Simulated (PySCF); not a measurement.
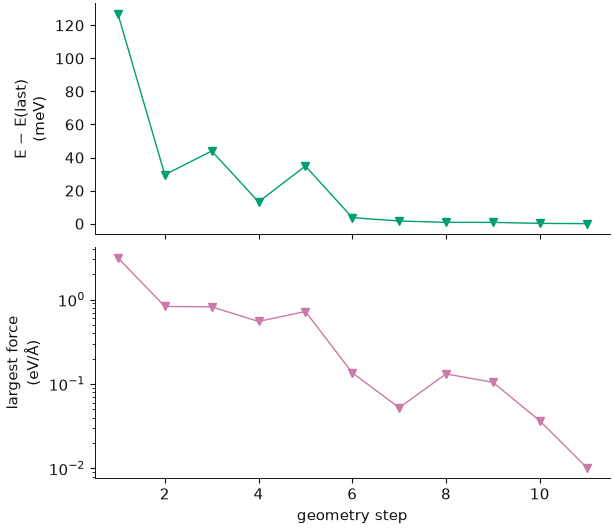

History of a geometry optimisation.

The run: C$_{4}$H$_{3}$NO$_{3}$ (SMILES O=[N+]([O-])c1ccco1), by PBE0-D3(BJ)/def2-SVP, geometry optimisation in PySCF.

> How did the optimisation end?

The optimisation met its thresholds at geometry 11, counting the start as the first. The energy fell by about 130 meV from the first step to the last, with a rise at steps 3 and 5. The largest force goes from about 3.1 eV/Å at the start to 0.01 eV/Å at the end.

> By which step was nine tenths of the energy gained?

By step 6 of 11.

Timing: the PBE0-D3(BJ)/def2-SVP geometry optimisation behind this (11 atoms in its input) needed 80 s on one thread of AMD EPYC 7R43, with a peak memory of 0.53 GiB. The host was shared, so the time is rough.
